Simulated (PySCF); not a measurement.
**SiH2F2: NMR shifts at several levels of theory**

How much do the NMR shifts of SiH2F2 (`F[SiH2]F`) depend on the level of theory, and what does each level cost?

The runs use PySCF 2.14.0, with density-fitted response routines of our own; the level of theory stands in each step. All values are computed, except where a source is named. Atoms are numbered from 0 throughout.

### 1 Starting geometry

5 atoms, charge 0, multiplicity 1; geometry from: GFN2-xTB. The atoms were then displaced at random by about 0.01 Å, so the start is not that level's minimum.

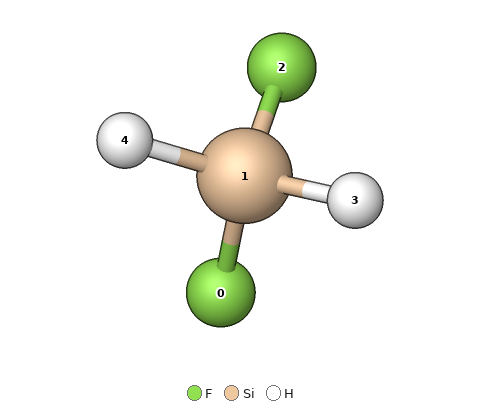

As it starts; fluorine green, silicon light orange, hydrogen white, atoms numbered.

### 2 Relaxing the molecule at PBE0-D3(BJ)/def2-SVP

Job settings and geometry (Å):

```
{"job": {"xc": "PBE0", "basis": "def2-SVP", "d3": "d3bj", "grid": 1, "shake": 0.01, "kind": "geom"}, "charge": 0, "multiplicity": 1}
F     -1.183460    -0.957060    -0.098230
Si    -0.009120     0.106560     0.009080
F      1.267150    -0.814630    -0.144960
H      0.022360     0.655810     1.344510
H     -0.063360     0.975350    -1.148290
```

On the command line:

```console
OMP_NUM_THREADS=1 python probes_run.py task.json out
```

This one command runs all jobs of the session in turn.

The log of the run:

```text
step   0  E = -489.91984864  max force = 0.027543
step   1  E = -489.92388727  max force = 0.006566
step   2  E = -489.92431132  max force = 0.001213
step   3  E = -489.92432784  max force = 0.000212
step   4  E = -489.92433728  max force = 0.000231
optimisation converged
```

Wall time 4.3 s (1 thread of Arm Neoverse V1, shared host); peak memory 0.27 GiB.

The steps of the relaxation:

```csv
step,energy from step 0 (eV),largest force component (eV/Å)
0,0.0000,1.4163
1,-0.1099,0.3376
2,-0.1214,0.0624
3,-0.1219,0.0109
4,-0.1221,0.0119
```

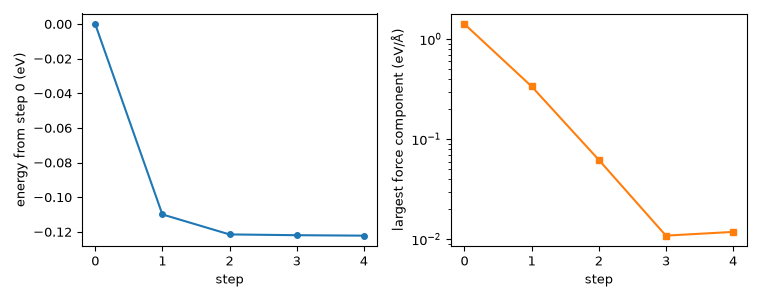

Energy and force, step by step.

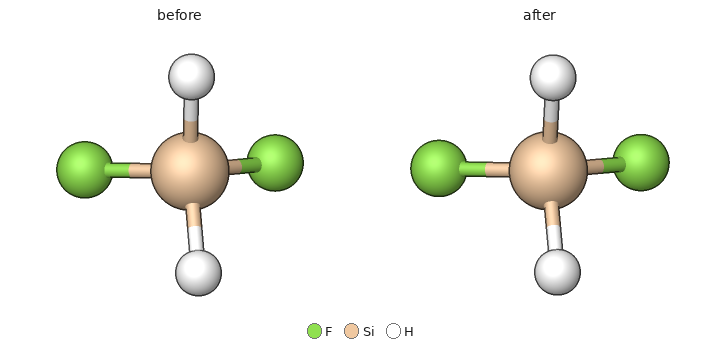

The geometry before (left) and after (right).

Distances of close pairs at the start and the end, largest changes first:

```csv
bond,before (Å),after (Å),change (Å)
Si1–H3,1.444,1.480,+0.036
Si1–H4,1.448,1.480,+0.032
Si1–F2,1.582,1.611,+0.030
F0–Si1,1.588,1.612,+0.024
```

The end geometry stands in the next job.

```csv
at the end point,value
point group (found at 0.08 Å tolerance),C2v
"rotational constants (GHz, main isotopes)","23.767, 7.498, 6.133"
dipole moment (D),1.63
```

### 3 Shielding tensors: PBE0/pcSseg-2

Job settings and geometry (Å):

```
{"job": {"kind": "nmr", "xc": "PBE0", "basis": "pcSseg-2", "pop": false}, "charge": 0, "multiplicity": 1}
F     -1.283127    -1.053623    -0.140963
Si    -0.018013    -0.059867    -0.044639
F      1.315712    -0.953497    -0.181191
H     -0.019196     0.578263     1.290811
H     -0.073666     0.884917    -1.183038
```

Method: GIAO PBE0/pcSseg-2 NMR shielding, non-relativistic, gas phase.

The log of the run:

```text
coarse grid: 5040 points
cycle   1  E = -490.2128423249  dE =  7.906e-02  |g| = 7.305e-01  |ddm| = 1.632e+00
cycle   2  E = -490.0901103583  dE =  1.227e-01  |g| = 1.182e+00  |ddm| = 7.752e-01
cycle   3  E = -490.2947639613  dE = -2.047e-01  |g| = 2.854e-02  |ddm| = 4.793e-01
cycle   4  E = -490.2948662458  dE = -1.023e-04  |g| = 1.078e-02  |ddm| = 2.740e-02
cycle   5  E = -490.2948813672  dE = -1.512e-05  |g| = 5.389e-04  |ddm| = 6.477e-03
cycle   6  E = -490.2948814419  dE = -7.471e-08  |g| = 2.737e-04  |ddm| = 7.360e-04
final grid: 45880 points
cycle   7  E = -490.2951219059  dE = -3.237e-05  |g| = 2.293e-03  |ddm| = 1.161e-02
cycle   8  E = -490.2951214178  dE =  4.881e-07  |g| = 2.783e-03  |ddm| = 1.742e-03
cycle   9  E = -490.2951224774  dE = -1.060e-06  |g| = 3.570e-04  |ddm| = 1.113e-03
cycle  10  E = -490.2951224940  dE = -1.655e-08  |g| = 3.121e-05  |ddm| = 1.243e-04
cycle  11  E = -490.2951224941  dE = -9.265e-11  |g| = 1.225e-05  |ddm| = 1.820e-05
converged SCF energy = -490.2951224941

GIAO shielding tensors (ppm)
atom      isotropic    diamagn.    paramagn.     s11        s22        s33       span
  0 F      328.665     466.991    -138.325    238.846    355.028    392.121    153.275
  1 Si     363.629     874.213    -510.584    340.038    362.435    388.413     48.375
  2 F      328.670     467.024    -138.354    238.904    354.914    392.193    153.289
  3 H       26.125      28.205      -2.080     23.289     23.960     31.126      7.837
  4 H       26.118      28.138      -2.020     23.284     23.953     31.119      7.834
```

Wall time 4.8 s (1 thread of Arm Neoverse V1, shared host); peak memory 0.59 GiB.

Shifts follow as δ = σ(reference) − σ, with reference shieldings (ppm) from runs at the same level and on the same kind of geometry: 1H TMS 31.25, 29Si TMS 341.3, 19F CFCl3 175.8. The references are single molecules in the gas phase, so shifts against H2O, NH3, PH3, H3PO4 or CFCl3 are not on the usual liquid scales and can be off by tens of ppm. Atoms listed in one row are averaged.

```csv
atoms,environment,σ (ppm),δ (ppm)
"H3, H4",hydrogen on a silicon bonded to 2 F,26.12,5.12
"F0, F2",fluorine bonded to Si,328.7,-152.9
Si1,"silicon bonded to 2 F, 2 H",363.6,-22.3
```

### 4 NMR shieldings: mPW1PW91/pcSseg-2

Job settings and geometry (Å):

```
{"job": {"kind": "nmr", "xc": "mPW1PW91", "basis": "pcSseg-2", "pop": false}, "charge": 0, "multiplicity": 1}
F     -1.283127    -1.053623    -0.140963
Si    -0.018013    -0.059867    -0.044639
F      1.315712    -0.953497    -0.181191
H     -0.019196     0.578263     1.290811
H     -0.073666     0.884917    -1.183038
```

Level: GIAO mPW1PW91/pcSseg-2 NMR shielding, non-relativistic, gas phase.

The log of the run:

```text
coarse grid: 5040 points
cycle   1  E = -490.4870418968  dE =  7.993e-02  |g| = 7.506e-01  |ddm| = 1.632e+00
cycle   2  E = -490.3579187958  dE =  1.291e-01  |g| = 1.214e+00  |ddm| = 7.893e-01
cycle   3  E = -490.5729535444  dE = -2.150e-01  |g| = 2.743e-02  |ddm| = 4.903e-01
cycle   4  E = -490.5730516680  dE = -9.812e-05  |g| = 1.092e-02  |ddm| = 2.731e-02
cycle   5  E = -490.5730670820  dE = -1.541e-05  |g| = 6.119e-04  |ddm| = 6.551e-03
cycle   6  E = -490.5730671705  dE = -8.846e-08  |g| = 3.028e-04  |ddm| = 7.607e-04
final grid: 45880 points
cycle   7  E = -490.5714474113  dE = -2.819e-05  |g| = 2.163e-03  |ddm| = 1.243e-02
cycle   8  E = -490.5714469195  dE =  4.918e-07  |g| = 2.776e-03  |ddm| = 1.805e-03
cycle   9  E = -490.5714479802  dE = -1.061e-06  |g| = 2.508e-04  |ddm| = 1.084e-03
cycle  10  E = -490.5714479887  dE = -8.502e-09  |g| = 4.075e-05  |ddm| = 1.204e-04
cycle  11  E = -490.5714479890  dE = -3.188e-10  |g| = 1.319e-05  |ddm| = 3.709e-05
converged SCF energy = -490.5714479890

GIAO shielding tensors (ppm)
atom      isotropic    diamagn.    paramagn.     s11        s22        s33       span
  0 F      329.581     467.087    -137.505    240.551    356.397    391.796    151.245
  1 Si     363.783     874.304    -510.521    340.378    362.316    388.656     48.278
  2 F      329.587     467.120    -137.533    240.608    356.288    391.865    151.256
  3 H       26.211      28.276      -2.065     23.381     24.052     31.201      7.820
  4 H       26.205      28.209      -2.004     23.376     24.045     31.193      7.817
```

Wall time 4.8 s (1 thread of Arm Neoverse V1, shared host); peak memory 0.59 GiB.

This run: δ F0 -152.4, Si1 -23.8, H3 5.08 ppm (means over like atoms).

### 5 Nuclear shieldings: WP04/pcSseg-2

Job settings and geometry (Å):

```
{"job": {"kind": "nmr", "xc": "WP04", "basis": "pcSseg-2", "pop": false}, "charge": 0, "multiplicity": 1}
F     -1.283127    -1.053623    -0.140963
Si    -0.018013    -0.059867    -0.044639
F      1.315712    -0.953497    -0.181191
H     -0.019196     0.578263     1.290811
H     -0.073666     0.884917    -1.183038
```

Method: GIAO WP04/pcSseg-2 NMR shielding, non-relativistic, gas phase.

The log of the run:

```text
coarse grid: 5040 points
cycle   1  E = -497.0575523110  dE =  1.480e-01  |g| = 1.180e+00  |ddm| = 1.642e+00
cycle   2  E = -496.5585940144  dE =  4.990e-01  |g| = 2.150e+00  |ddm| = 1.273e+00
cycle   3  E = -497.2518080761  dE = -6.932e-01  |g| = 7.645e-02  |ddm| = 9.264e-01
cycle   4  E = -497.2529031237  dE = -1.095e-03  |g| = 1.526e-02  |ddm| = 5.495e-02
cycle   5  E = -497.2529302215  dE = -2.710e-05  |g| = 3.237e-03  |ddm| = 8.074e-03
cycle   6  E = -497.2529316062  dE = -1.385e-06  |g| = 1.208e-03  |ddm| = 1.911e-03
final grid: 45880 points
cycle   7  E = -497.2475790366  dE = -4.208e-05  |g| = 2.699e-03  |ddm| = 1.441e-02
cycle   8  E = -497.2475782364  dE =  8.002e-07  |g| = 3.399e-03  |ddm| = 2.406e-03
cycle   9  E = -497.2475797595  dE = -1.523e-06  |g| = 6.767e-04  |ddm| = 1.381e-03
cycle  10  E = -497.2475798182  dE = -5.870e-08  |g| = 8.169e-05  |ddm| = 2.812e-04
cycle  11  E = -497.2475798190  dE = -8.022e-10  |g| = 2.064e-05  |ddm| = 6.729e-05
converged SCF energy = -497.2475798190

GIAO shielding tensors (ppm)
atom      isotropic    diamagn.    paramagn.     s11        s22        s33       span
  0 F      341.189     470.421    -129.231    259.842    369.760    393.966    134.124
  1 Si     371.933     876.089    -504.155    349.959    365.047    400.794     50.835
  2 F      341.193     470.458    -129.265    259.883    369.743    393.951    134.068
  3 H       27.140      28.977      -1.837     24.326     25.014     32.080      7.754
  4 H       27.133      28.902      -1.769     24.321     25.006     32.073      7.752
```

Wall time 4.9 s (1 thread of Arm Neoverse V1, shared host); peak memory 0.59 GiB.

In short: δ F0 -163.9, Si1 -43.9, H3 4.47 ppm (means over like atoms).

### 6 NMR shieldings: B97-2/pcSseg-2

Job settings and geometry (Å):

```
{"job": {"kind": "nmr", "xc": "B97-2", "basis": "pcSseg-2", "pop": false}, "charge": 0, "multiplicity": 1}
F     -1.283127    -1.053623    -0.140963
Si    -0.018013    -0.059867    -0.044639
F      1.315712    -0.953497    -0.181191
H     -0.019196     0.578263     1.290811
H     -0.073666     0.884917    -1.183038
```

With the program's defaults for keys left out, this is: GIAO B97-2/pcSseg-2 NMR shielding, non-relativistic, gas phase.

The log of the run:

```text
coarse grid: 5040 points
cycle   1  E = -490.4738962872  dE =  8.827e-02  |g| = 7.827e-01  |ddm| = 1.639e+00
cycle   2  E = -490.3158036577  dE =  1.581e-01  |g| = 1.303e+00  |ddm| = 8.390e-01
cycle   3  E = -490.5670269671  dE = -2.512e-01  |g| = 2.551e-02  |ddm| = 5.370e-01
cycle   4  E = -490.5671264632  dE = -9.950e-05  |g| = 1.128e-02  |ddm| = 2.779e-02
cycle   5  E = -490.5671439883  dE = -1.753e-05  |g| = 1.015e-03  |ddm| = 6.929e-03
cycle   6  E = -490.5671442014  dE = -2.130e-07  |g| = 4.037e-04  |ddm| = 9.795e-04
final grid: 45880 points
cycle   7  E = -490.5627221270  dE = -3.425e-05  |g| = 1.188e-02  |ddm| = 1.552e-02
cycle   8  E = -490.5626991324  dE =  2.299e-05  |g| = 1.719e-02  |ddm| = 9.888e-03
cycle   9  E = -490.5627402204  dE = -4.109e-05  |g| = 7.235e-04  |ddm| = 6.298e-03
cycle  10  E = -490.5627402661  dE = -4.573e-08  |g| = 5.647e-05  |ddm| = 2.136e-04
cycle  11  E = -490.5627402664  dE = -2.930e-10  |g| = 2.409e-05  |ddm| = 4.090e-05
converged SCF energy = -490.5627402664

GIAO shielding tensors (ppm)
atom      isotropic    diamagn.    paramagn.     s11        s22        s33       span
  0 F      332.764     467.396    -134.631    246.054    359.646    392.593    146.539
  1 Si     374.625     874.422    -499.798    352.215    373.131    398.529     46.314
  2 F      332.769     467.430    -134.661    246.107    359.543    392.656    146.549
  3 H       26.346      28.411      -2.064     23.515     24.186     31.339      7.824
  4 H       26.340      28.341      -2.001     23.510     24.178     31.331      7.822
```

Run time: 4.8 s. Hardware: 1 thread of Arm Neoverse V1, shared host; peak memory 0.59 GiB.

This run: δ F0 -155.4, Si1 -27.0, H3 5.02 ppm (means over like atoms).

### 7 Nuclear shieldings: BHandHLYP/pcSseg-2

Job settings and geometry (Å):

```
{"job": {"kind": "nmr", "xc": "BHandHLYP", "basis": "pcSseg-2", "pop": false}, "charge": 0, "multiplicity": 1}
F     -1.283127    -1.053623    -0.140963
Si    -0.018013    -0.059867    -0.044639
F      1.315712    -0.953497    -0.181191
H     -0.019196     0.578263     1.290811
H     -0.073666     0.884917    -1.183038
```

With the program's defaults for keys left out, this is: GIAO BHandHLYP/pcSseg-2 NMR shielding, non-relativistic, gas phase.

The log of the run:

```text
coarse grid: 5040 points
cycle   1  E = -490.4631270089  dE =  1.882e-02  |g| = 7.189e-01  |ddm| = 1.593e+00
cycle   2  E = -490.4386154731  dE =  2.451e-02  |g| = 8.754e-01  |ddm| = 6.249e-01
cycle   3  E = -490.5463415683  dE = -1.077e-01  |g| = 2.721e-02  |ddm| = 3.271e-01
cycle   4  E = -490.5464856351  dE = -1.441e-04  |g| = 9.485e-03  |ddm| = 3.244e-02
cycle   5  E = -490.5464992018  dE = -1.357e-05  |g| = 1.162e-03  |ddm| = 5.422e-03
cycle   6  E = -490.5464994221  dE = -2.203e-07  |g| = 1.850e-04  |ddm| = 7.040e-04
final grid: 45880 points
cycle   7  E = -490.5435161367  dE = -9.302e-06  |g| = 9.515e-04  |ddm| = 6.679e-03
cycle   8  E = -490.5435161775  dE = -4.079e-08  |g| = 6.818e-04  |ddm| = 6.383e-04
cycle   9  E = -490.5435162317  dE = -5.418e-08  |g| = 1.960e-04  |ddm| = 3.054e-04
cycle  10  E = -490.5435162369  dE = -5.232e-09  |g| = 2.930e-05  |ddm| = 7.264e-05
cycle  11  E = -490.5435162370  dE = -1.054e-10  |g| = 2.761e-06  |ddm| = 1.426e-05
converged SCF energy = -490.5435162370

GIAO shielding tensors (ppm)
atom      isotropic    diamagn.    paramagn.     s11        s22        s33       span
  0 F      341.304     467.919    -126.615    258.617    368.255    397.040    138.423
  1 Si     379.010     872.756    -493.746    353.384    371.929    411.717     58.333
  2 F      341.299     467.952    -126.653    258.654    368.171    397.072    138.418
  3 H       26.606      28.279      -1.673     23.746     24.425     31.646      7.900
  4 H       26.599      28.214      -1.615     23.741     24.417     31.638      7.898
```

It took 4.8 s on 1 thread of Arm Neoverse V1, shared host; peak memory 0.59 GiB.

In short: δ F0 -139.3, Si1 -33.3, H3 4.85 ppm (means over like atoms).

[end of part 1 of 2]
